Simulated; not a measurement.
# Mg interstitial in GaN: how the atoms around it move

A Mg interstitial in GaN, a crystal with space group F4̄3m: neutral, in a supercell of 55 atoms whose total spin moment was set to 2 μB. The atoms were relaxed with r²SCAN.

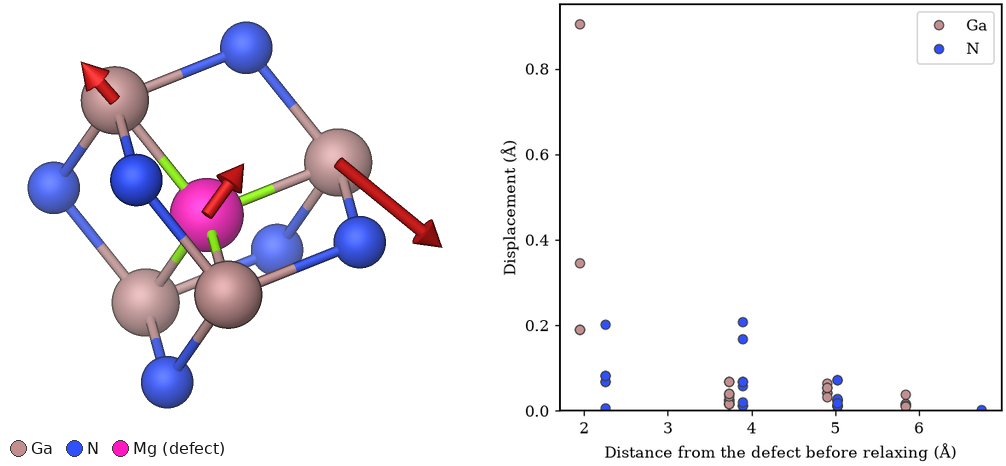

Left: the surroundings of the defect before relaxing, with arrows 2 times as long as the displacements. Right: how far each other atom moves.

The nearest neighbours of the Mg atom are four Ga. Their distance from it grows from 1.95 to 2.33 Å on average. They don't all do so alike: afterwards they lie between 2.25 and 2.39 Å away. Five N from farther out come as near as that, 1.95–2.33 Å away. Mg itself leaves the site's centre by 0.43 Å. The largest displacement of another atom is 0.90 Å; beyond 4.8 Å, half the shortest distance between a defect and its periodic image, no atom moves by more than 0.08 Å.

Cost of the run (relaxation of atoms, r2SCAN, spin-polarised, MgGa27N27, 55 atoms, k-mesh 2×2×2, cutoff 500 eV): 24 min of wall time on 4 threads of AMD EPYC 7R13 (Zen 3), shared host.
